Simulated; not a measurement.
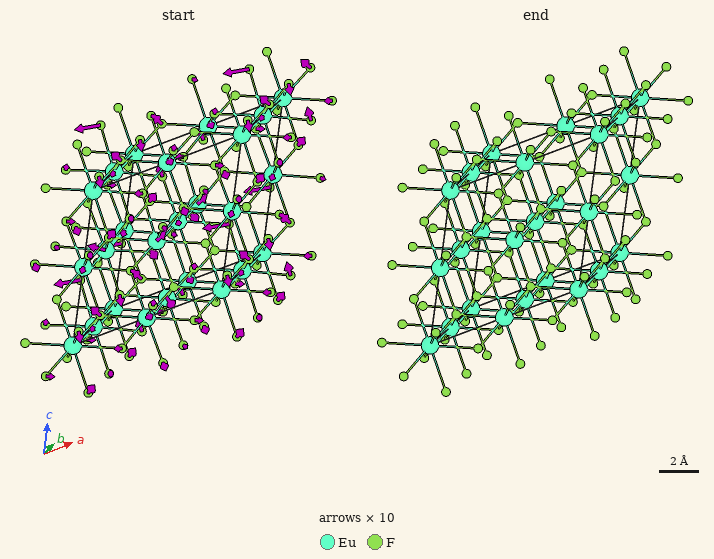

The structure of crystalline EuF2 (a generated structure, set up in P1) before (left) and after (right) a relaxation, at one scale. The purple arrows give the displacements, 10 times their true length.

The picture is a ball-and-stick view of the cell of the calculation, reduced to other axes, seen slightly off an axis. Lengths and directions refer to the drawn axes.

All numbers below come from an electronic-structure code, DFT PBE+U, scalar-relativistic, plane waves, PAW. Set-up: plane-wave cutoff 420 eV; k-point mesh 2 × 2 × 2; occupations gaussian; smearing width 0.02 eV; U Eu 6.0 eV; collinear spin; atoms relaxed in a fixed cell; force threshold 0.03 eV/Å; at most 25 steps.

**What changed between the two?**

The energy falls by 0.299 eV per cell of the calculation in 2 accepted moves (4 points after the start). Largest force component: 0.89 eV/Å at the start, 0.0039 eV/Å at the end. The line search rejected the trial step at point 1 of the run. 1 step only repeated the SCF at the same geometry. The atom that moves furthest is an F atom (0.14 Å roughly along [−3 0 1]). Largest moves by element: F 0.14 Å, Eu 0.10 Å. The cell stays as it was. Among the contacts that change: Eu–F 2.700 → 2.558 Å, Eu–F 2.679 → 2.556 Å, Eu–F 2.436 → 2.558 Å, Eu–F 2.659 → 2.560 Å. Bond angles that change, for instance: Eu–F–Eu 104.6° → 109.5°, Eu–F–Eu 105.3° → 109.4°, Eu–F–Eu 113.2° → 109.6°. The space group (tolerance 0.01 Å) goes from P1 (No. 1) to Fm-3m (No. 225).

Timing: the PBE+U relaxation behind this (24 atoms in its input) took 75 s (wall time) on 8 threads of Intel Xeon Platinum 8375C (Ice Lake), with a peak memory of 3.2 GiB. Launch command: `dft run input.yaml --threads 8 --pin off --max-ram 14336MiB --backend cpu --events-out ev --progress --plain --runs-dir out`. The host was shared with other jobs. The program was a development build.
